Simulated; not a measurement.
# Single-point calculation, with input and output: InGa3As4

The run: single-point calculation of InGa3As4 (8 atoms in the cell). Method and program: DFT, r2SCAN, plane waves, PAW, no spin polarisation.

The structure was built on a prototype by a generator; it need not be a known phase. The geometry comes from this level: r2SCAN. It belongs to a series of runs on one base structure; here: volume -3%.

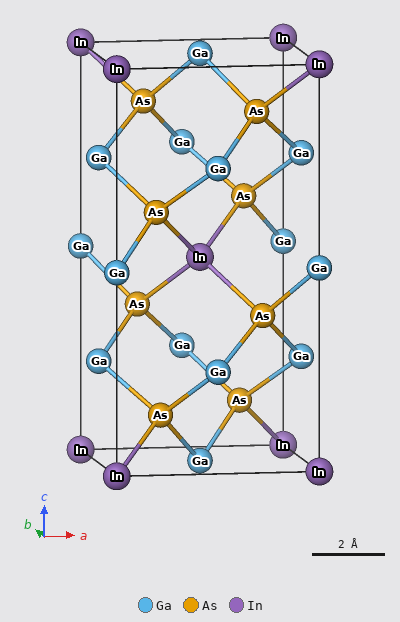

The input geometry (ball-and-stick view of the cell 2 times as large as that of the calculation, set on its symmetry axes, seen slightly off an axis). An atom can appear more than once, as a periodic image. Near neighbours in the periodic cell (some may lie outside the picture): Ga has 4 As at 2.43 to 2.45 Å; As has 3 Ga at 2.43 to 2.45 Å and 1 In at 2.59 Å; In has 4 As at 2.59 Å.

Summary

- outcome: converged
- space group (tolerance 0.01 Å): I-42m (121)
- electrons treated: 112
- free energy: −36444.3138 eV
- Fermi energy: 8.132 eV
- gap on the k-point mesh: 0.85 eV
- pressure: 2.21 GPa
- largest force (length of the vector): 0.026 eV/Å
- hardware: 2 threads of Arm Neoverse V2, 24 GiB of memory available, shared host
- wall time: 34 s (CPU time 68 s)
- peak memory: 1.2 GiB

Input file
```yaml
crystal:
  lattice:
    - [-2.8608496457, 2.8608496457, 5.710539294]
    - [2.8608496457, -2.8608496457, 5.710539294]
    - [2.8608496457, 2.8608496457, -5.710539294]
  atoms:
    - { symbol: Ga, position: [0.75, 0.25, 0.5] }
    - { symbol: As, position: [0.1327533347, 0.6075492544, 0.0] }
    - { symbol: Ga, position: [0.5, 0.5, 0.0] }
    - { symbol: As, position: [0.8672466653, 0.8672466653, 0.4747959198] }
    - { symbol: Ga, position: [0.25, 0.75, 0.5] }
    - { symbol: As, position: [0.6075492544, 0.1327533347, 0.0] }
    - { symbol: In, position: [0.0, 0.0, 0.0] }
    - { symbol: As, position: [0.3924507456, 0.3924507456, 0.5252040802] }
kpoints:
  mp_grid: { grid: [6, 6, 6] }
hamiltonian:
  xc: r2scan
scf:
  occupations: { method: fixed }
  n_extra_bands: 6
output:
  forces: true
  stress: true
  eigenvalues: true
```

Launch command:
```bash
dft run input.yaml --threads 2 --pin off --max-ram 3686MiB --backend cpu --events-out ev --progress --plain --runs-dir out
```

What the program printed
```
scf.n_extra_bands = 6 over 56 filled bands (N_el = 112.0): the run solves 62 bands
Engine: dft, aarch64-unknown-linux-gnu
Pseudopotentials: kind: paw
Pseudopotential: Ga, paw, valence charge 13, recommended cutoff 500 eV (meta_gga), Ga.paw
Pseudopotential: As, paw, valence charge 15, recommended cutoff 500 eV (meta_gga), As.paw
Pseudopotential: In, paw, valence charge 13, recommended cutoff 500 eV (meta_gga), In.paw
Functional definition: r2SCAN
  parameter k0 = 0.174
  parameter k1 = 0.065
  parameter a1 = 4.9479
  exchange = r2scan_x(k0 = k0, k1 = k1, a1 = a1)
  correlation = r2scan_c
Crystal: 8 atoms, lattice volume = 186.951 Å³
Basis set: ecut = 500 eV, 4757 PW (Γ), exchange–correlation on 216×216×216 points (64 copies of the dense FFT grid, shifted against one another)
Bands: 62, of which v1, the nominal top of the filled ones, is band 56 counted from 1 (55 counted from 0)
Symmetry: 8 space group operations
Space group: I-42m (ITA 121), of the structure as read, at distance tolerance 5.7e-5 Å
k-points: 30 of 216 (time reversal used)
Non-local potential: Ga, projectors of the file, l = 0: 2, l = 1: 2, l = 2: 3, l = 3: 1
Non-local potential: As, projectors of the file, l = 0: 2, l = 1: 2, l = 2: 3, l = 3: 1
Non-local potential: In, projectors of the file, l = 0: 2, l = 1: 2, l = 2: 2, l = 3: 2
PAW form: soft (Blöchl's): semilocal exchange-correlation on the pseudo side does not see the compensation charge
PAW frozen core: Ga, regenerated for the run's functional (the file was generated under x = pbe(κ = 0.804, μ = 0.2195149727645171), c = pbe(β = 0.06672455060314922))
PAW frozen core: As, regenerated for the run's functional (the file was generated under x = pbe(κ = 0.804, μ = 0.2195149727645171), c = pbe(β = 0.06672455060314922))
PAW frozen core: In, regenerated for the run's functional (the file was generated under x = pbe(κ = 0.804, μ = 0.2195149727645171), c = pbe(β = 0.06672455060314922))
PAW one-centre angular grid: Ga, 590 points (default); XC on 160 Gauss nodes
PAW one-centre angular grid: As, 590 points (default); XC on 160 Gauss nodes
PAW one-centre angular grid: In, 590 points (default); XC on 289 of its mesh's 2783 points in the sphere
Initial density: superposition of atomic densities (neutral atoms: chi_scale 0, normalization atom), corrected by the library's trained network
Initial wavefunctions: pseudopotential atomic-orbital guess
Functional: x = r2scan, c = r2scan; τ floored in thin density (d = 2e-4 eV/Å³)
SCF iter   1: F=—  HF=-36444.276569 eV  |F-HF|=—  |Δ(HF+E_count)|=         —  Δρ=7.58e-3  dr2=4.46e-2  dr2_τ=2.35e-2  ethr=1.77e-3  ⟨swp⟩=5.0  Hψ=6137  notcnv=0  defer=100
preconditioner: auto → Resta (q_TF=auto, 2.505 Å⁻¹)  ε∞=3.7  [insulator: Δε(μ)=0.788 eV  Ē_g=14.126 eV  n_scr=44 (ndim 8)  ℏωp=23.0 eV  f_vac=0.084  ε∞_Penn≈3.7]
SCF iter   2: F=—  HF=-36444.313764 eV  |F-HF|=—  |Δ(HF+E_count)|=   3.72e-2  Δρ=2.17e-3  dr2=5.47e-3  dr2_τ=1.86e-4  ethr=3.98e-5  ⟨swp⟩=3.0  Hψ=4057  notcnv=0  defer=119
SCF iter   3: F=—  HF=-36444.313361 eV  |F-HF|=—  |Δ(HF+E_count)|=   4.03e-4  Δρ=1.67e-3  dr2=2.55e-3  dr2_τ=2.69e-5  ethr=4.88e-6  ⟨swp⟩=2.0  Hψ=2954  notcnv=0  defer=119
SCF iter   4: F=—  HF=-36444.313738 eV  |F-HF|=—  |Δ(HF+E_count)|=   3.77e-4  Δρ=5.40e-4  dr2=3.67e-4  dr2_τ=4.23e-6  ethr=2.27e-6  ⟨swp⟩=3.0  Hψ=3554  notcnv=0  defer=119
SCF iter   5: F=—  HF=-36444.313718 eV  |F-HF|=—  |Δ(HF+E_count)|=   2.00e-5  Δρ=1.24e-4  dr2=2.81e-5  dr2_τ=5.09e-7  ethr=3.28e-7  ⟨swp⟩=2.0  Hψ=3493  notcnv=0  defer=104
SCF iter   6: F=—  HF=-36444.313762 eV  |F-HF|=—  |Δ(HF+E_count)|=   4.44e-5  Δρ=4.38e-5  dr2=5.35e-6  dr2_τ=5.92e-8  ethr=2.51e-8  ⟨swp⟩=2.0  Hψ=2440  notcnv=0  defer=48
SCF iter   7: F=—  HF=-36444.313765 eV  |F-HF|=—  |Δ(HF+E_count)|=   3.00e-6  Δρ=1.03e-5  dr2=2.92e-7  dr2_τ=2.64e-9  ethr=4.78e-9  ⟨swp⟩=2.0  Hψ=2406  notcnv=0  defer=48
SCF iter   8: F=-36444.313765 eV  HF=-36444.313765 eV  |F-HF|=3.51e-8  |Δ(HF+E_count)|=   3.98e-8  Δρ=3.86e-6  dr2=2.47e-8  dr2_τ=3.03e-10  ethr=8.93e-11  ⟨swp⟩=9.9  Hψ=9167  notcnv=0
SCF 1 converged in 8 iterations: F = -36444.313765 eV  dr2 = 2.47e-8
  greatest PAW one-centre occupation: 0.999 electrons in one spin orbital (limit 2), on the As atom at site 1 (counted from 0), in its partial waves of l = 2
SCF converged after 8 iterations
Free energy (F): -36444.313765 eV
Harris-Foulkes:  -36444.313765 eV  (|F-HF|=3.51e-8)
Internal energy: -36444.313765 eV  (E = F + TS)
E sigma→0 (E₀):  -36444.313765 eV
Fermi energy:    8.131729 eV
--- Per-component energies (eV) ---
  E_band       = -1297.928386
  E_kinetic    = 1004.706568
  E_local      = -14987.001513  (includes V_loc(G=0)·N_el)
  E_nonlocal   = -1030.709343
  E_hartree    = 7507.939662
  E_xc         = -686.110141
  E_vxc        = -624.370262  (∫ρ·V_xc dr)
  E_paw        = -17588.907910  (= ΣΔE_a)
  E_vpaw       = -710.785070  (= ΣTr[D̂ρ^β])
  E_aug_tail   = -0.000140  (compensation charges beyond the density's cutoff)
  E_vtau       = 34.352363  (kinetic-family band-sum trace: ∫τ·v_τ [+ j·A + Jᵃ·Aᵃ] dr)
  E_ewald      = -10657.407654
  E_core_change = -6.823295  (= ΣΔE_core)
  E_smearing   = -0.000000  (= −TS)
  E_closure    = -0.000000  (closes the sum)
  Σ components = -36444.313765   (vs F -36444.313765, Δ=0.00e0)
--- Forces (eV/Å), atoms counted from 1 ---
  atom   1  Ga     0.00000000    -0.00000000    -0.00000000
  atom   2  As    -0.01095690     0.01095690    -0.02110420
  atom   3  Ga     0.00000000     0.00000000     0.00000000
  atom   4  As    -0.01095690    -0.01095690     0.02110420
  atom   5  Ga     0.00000000     0.00000000    -0.00000000
  atom   6  As     0.01095690    -0.01095690    -0.02110420
  atom   7  In     0.00000000     0.00000000     0.00000000
  atom   8  As     0.01095690     0.01095690     0.02110420
  max |Σ_I F_I| component: 1.73e-17 eV/Å
--- Stress (GPa, compression-positive) ---
        2.208186       0.000000       0.000000
        0.000000       2.208186       0.000000
        0.000000       0.000000       2.205036
  P = ⅓ Tr σ = 2.2071 GPa (22.071 kbar)
--- Band table (eV; the first three rows and the last of 30) ---
  k-point 0: bands = ["-27.6394", "-27.6390", "-27.6387", "-27.6387", "-27.6385", "-27.6382", "-27.6364", "-27.6364", "-27.6351", "-27.6349", "-27.6343", "-27.6343", "-27.6248", "-27.6248", "-27.6248", "-27.6247", "-27.6244", "-27.6236", "-27.6235", "-27.6235", "-7.2526", "-7.2375", "-7.2375", "-7.1443", "-7.1443", "-7.1110", "-7.0986", "-7.0936", "-7.0827", "-7.0785", "-7.0785", "-7.0742", "-7.0624", "-7.0135", "-7.0013", "-6.8078", "-6.8078", "-6.8014", "-6.6742", "-6.6699", "-4.9870", "-2.4055", "-2.3368", "-2.3368", "1.0778", "1.2198", "2.0890", "4.5109", "4.6030", "4.6861", "4.6861", "5.4272", "5.4272", "8.0821", "8.1317", "8.1317", "8.9791", "9.8783", "10.1751", "12.2151", "12.2151", "12.2516"]
  k-point 1: bands = ["-27.6393", "-27.6388", "-27.6387", "-27.6387", "-27.6385", "-27.6380", "-27.6367", "-27.6366", "-27.6350", "-27.6349", "-27.6344", "-27.6344", "-27.6248", "-27.6247", "-27.6247", "-27.6246", "-27.6243", "-27.6238", "-27.6236", "-27.6235", "-7.2468", "-7.2344", "-7.2298", "-7.1587", "-7.1425", "-7.1190", "-7.0968", "-7.0901", "-7.0857", "-7.0828", "-7.0756", "-7.0721", "-7.0644", "-7.0126", "-7.0011", "-6.8162", "-6.8109", "-6.8072", "-6.6734", "-6.6691", "-4.7600", "-2.5911", "-2.5824", "-2.3905", "1.1857", "1.4151", "2.1095", "4.3867", "4.4880", "4.5808", "5.4552", "5.6248", "5.7801", "6.2050", "7.4458", "8.0151", "10.0242", "10.4555", "11.5823", "11.9994", "12.0263", "12.4503"]
  k-point 2: bands = ["-27.6391", "-27.6389", "-27.6387", "-27.6384", "-27.6381", "-27.6376", "-27.6373", "-27.6371", "-27.6350", "-27.6348", "-27.6346", "-27.6345", "-27.6247", "-27.6246", "-27.6245", "-27.6245", "-27.6242", "-27.6241", "-27.6238", "-27.6236", "-7.2344", "-7.2296", "-7.2146", "-7.1881", "-7.1386", "-7.1337", "-7.0981", "-7.0976", "-7.0840", "-7.0810", "-7.0720", "-7.0698", "-7.0679", "-7.0110", "-7.0020", "-6.8267", "-6.8172", "-6.8143", "-6.6713", "-6.6673", "-4.1358", "-2.9867", "-2.9716", "-2.5916", "1.4119", "1.4403", "1.9458", "4.0077", "4.1683", "5.4794", "5.7798", "6.0747", "6.0851", "6.5985", "6.6296", "7.6117", "10.5319", "10.6964", "10.9081", "11.2228", "12.6283", "12.7231"]
  k-point 29: bands = ["-27.6404", "-27.6387", "-27.6386", "-27.6385", "-27.6385", "-27.6375", "-27.6364", "-27.6364", "-27.6361", "-27.6344", "-27.6344", "-27.6338", "-27.6251", "-27.6251", "-27.6247", "-27.6244", "-27.6243", "-27.6240", "-27.6232", "-27.6232", "-7.2489", "-7.2489", "-7.2305", "-7.1384", "-7.1384", "-7.1315", "-7.1098", "-7.0913", "-7.0868", "-7.0779", "-7.0727", "-7.0727", "-7.0619", "-7.0128", "-6.9992", "-6.8147", "-6.8020", "-6.8020", "-6.6745", "-6.6695", "-4.0970", "-3.9301", "-2.4013", "-2.4013", "1.0723", "1.5580", "4.0039", "4.1390", "5.3172", "5.3605", "5.3605", "5.5396", "6.1952", "6.1952", "6.6518", "6.6518", "9.9028", "9.9028", "10.0833", "10.2773", "10.4278", "10.4628"]
```
